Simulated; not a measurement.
**BeGaC4: from a guess to a relaxed structure**

Aim: relax a trial structure of BeGaC4 and see where it ends.

Computed with an electronic-structure code (DFT PBE, scalar-relativistic, plane waves, PAW, unless a step's input says otherwise).

## (1) The structure to begin with

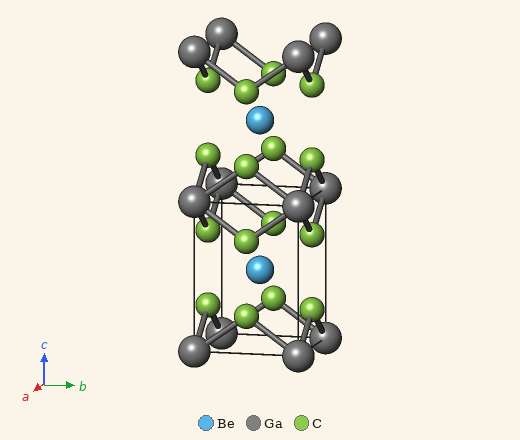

The starting structure, seen slightly off an axis (beryllium blue, gallium grey, carbon green). 1×1×2 cells are drawn. Atoms on the faces are drawn again on the opposite ones.

As a file:

```cif
data_structure
_symmetry_space_group_name_H-M 'P4/mmm'
_symmetry_Int_Tables_number 123
_cell_length_a 3.5470
_cell_length_b 3.5470
_cell_length_c 5.0162
_cell_angle_alpha 90.000
_cell_angle_beta 90.000
_cell_angle_gamma 90.000
_cell_volume 63.11
loop_
_atom_site_label
_atom_site_type_symbol
_atom_site_symmetry_multiplicity
_atom_site_Wyckoff_symbol
_atom_site_fract_x
_atom_site_fract_y
_atom_site_fract_z
_atom_site_occupancy
Be1 Be 1 d 0.50000 0.50000 0.50000 1
Ga1 Ga 1 a 0.00000 0.00000 0.00000 1
C1 C 4 i 0.50000 0.00000 0.25000 1
```

A structure generator made this guess: ordered mixture on the cation sites of fluorite (P4/mmm, No. 123). Its size is a rough estimate.

## (2) Probe: one point on a coarse mesh

Input file input.yaml:

```yaml
crystal:
  lattice:
    - [3.54697163, 0.0, 0.0]
    - [0.0, 3.54697163, 0.0]
    - [0.0, 0.0, 5.01617539]
  atoms:
    - { symbol: Be, position: [0.5, 0.5, 0.5] }
    - { symbol: Ga, position: [0.0, 0.0, 0.0] }
    - { symbol: C, position: [0.5, 0.0, 0.25] }
    - { symbol: C, position: [0.0, 0.5, 0.75] }
    - { symbol: C, position: [0.5, 0.0, 0.75] }
    - { symbol: C, position: [0.0, 0.5, 0.25] }
basis:
  ecutwfc: 420
kpoints:
  mp_grid: { grid: [6, 6, 4] }
hamiltonian:
  xc: pbe
scf:
  occupations: { method: gaussian, width: 0.1 }
  lower_state_search: "off"
output:
  forces: true
  stress: true
  eigenvalues: true
```

On the command line:

```bash
$ dft run input.yaml --threads 1 --pin off --max-ram 2048MiB --backend cpu --events-out ev --progress --plain --runs-dir out
```

The log of the run, shortened:

```text
[...]
SCF converged after 7 iterations
Free energy (F): -4864.861373 eV
[...]
E sigma→0 (E₀):  -4864.858202 eV
Entropy (-TS):   -0.006343 eV (-1.057 meV/atom)
Fermi energy:    7.293209 eV
[...]
--- Forces (eV/Å), atoms counted from 1 ---
  atom   1  Be     0.00000000     0.00000000     0.00000000
  atom   2  Ga    -0.00000000    -0.00000000     0.00000000
  atom   3  C      0.00000000     0.00000000     1.16474027
  atom   4  C      0.00000000     0.00000000    -1.16474027
  atom   5  C      0.00000000     0.00000000    -1.16474027
  atom   6  C      0.00000000     0.00000000     1.16474027
[...]
--- Stress (GPa, compression-positive) ---
      -14.581711       0.000000       0.000000
        0.000000     -14.581711       0.000000
        0.000000       0.000000     -15.263635
  P = ⅓ Tr σ = -14.8090 GPa (-148.090 kbar)
--- Band table (eV; the first three rows and the last of 30) ---
  k-point 0: bands = ["-7.3615", "-7.1558", "-7.1379", "-7.1379", "-7.0170", "-6.9752", "-3.6558", "-0.0010", "0.3855", "2.2520", "2.9615", "2.9615", "5.9801", "5.9801", "5.9865", "8.9034", "8.9034", "8.9066", "10.8708", "10.8708", "11.1240", "11.6729"]
[...]
```

Run time: 2.2 s. Hardware: 1 thread of Arm Neoverse V2, shared host; peak memory 0.33 GiB.

Read-out: pressure -14.8 GPa, largest force 1.16 eV/Å, gap on this mesh none (metal). A cheap, loose relaxation comes first.

## (3) Spin check on a coarse mesh

Input file input.yaml:

```yaml
crystal:
  lattice:
    - [3.54697163, 0.0, 0.0]
    - [0.0, 3.54697163, 0.0]
    - [0.0, 0.0, 5.01617539]
  atoms:
    - { symbol: Be, position: [0.5, 0.5, 0.5] }
    - { symbol: Ga, position: [0.0, 0.0, 0.0] }
    - { symbol: C, position: [0.5, 0.0, 0.25], spin: 1.0 }
    - { symbol: C, position: [0.0, 0.5, 0.75], spin: 1.0 }
    - { symbol: C, position: [0.5, 0.0, 0.75], spin: 1.0 }
    - { symbol: C, position: [0.0, 0.5, 0.25], spin: 1.0 }
basis:
  ecutwfc: 420
kpoints:
  mp_grid: { grid: [6, 6, 4] }
hamiltonian:
  xc: pbe
scf:
  occupations: { method: gaussian, width: 0.1 }
  lower_state_search: "off"
output:
  forces: true
  stress: true
  eigenvalues: true
  populations: true
magnetization:
  spin_polarized: true
```

On the command line:

```bash
$ dft run input.yaml --threads 1 --pin off --max-ram 2048MiB --backend cpu --events-out ev --progress --plain --runs-dir out
```

The log of the run, shortened:

```text
[...]
SCF converged after 18 iterations
Magnetization: -0.0000 μB (15.5000 up, 15.5000 down)
Absolute magnetization: 0.0000 μB (∫|ρ↑−ρ↓|, with the PAW one-centre terms)
Spin contamination: 0.0000 ħ² per cell (⟨S²⟩ above its minimum at these occupations)
[...]
        0.000000       0.000000     -15.263512
  P = ⅓ Tr σ = -14.8090 GPa (-148.090 kbar)
--- Band table (eV; the first three rows and the last of 60) ---
[... band rows left out ...]
[...]
--- Löwdin populations: 6 sites ---
  site symbol       q [e]    m [muB]
     0     Be      0.4553     0.0000
     1     Ga     12.4492    -0.0000
     2      C      4.4475    -0.0000
     3      C      4.4475    -0.0000
     4      C      4.4475    -0.0000
     5      C      4.4475    -0.0000
  spilling = 0.009852 (of n_electrons = 31.000000)
```

It took 8.7 s on 1 thread of Arm Neoverse V2, shared host; peak memory 0.36 GiB.

By site:

```
atom  Löwdin electrons
 Be1              0.46
 Ga2             12.45
  C3              4.45
  C4              4.45
  C5              4.45
  C6              4.45
```

The Löwdin counts miss 0.30 of the 31 electrons, which the atomic orbitals do not span, so they are no charges.

The same cell is solved with trial moments on C. The largest site moment that stays is 0.00 μB and the cell's total 0.00 μB. The workflow keeps spin only above 0.25 μB on a site, so the next run goes without spin.

(Continued in part 2 of 3.)
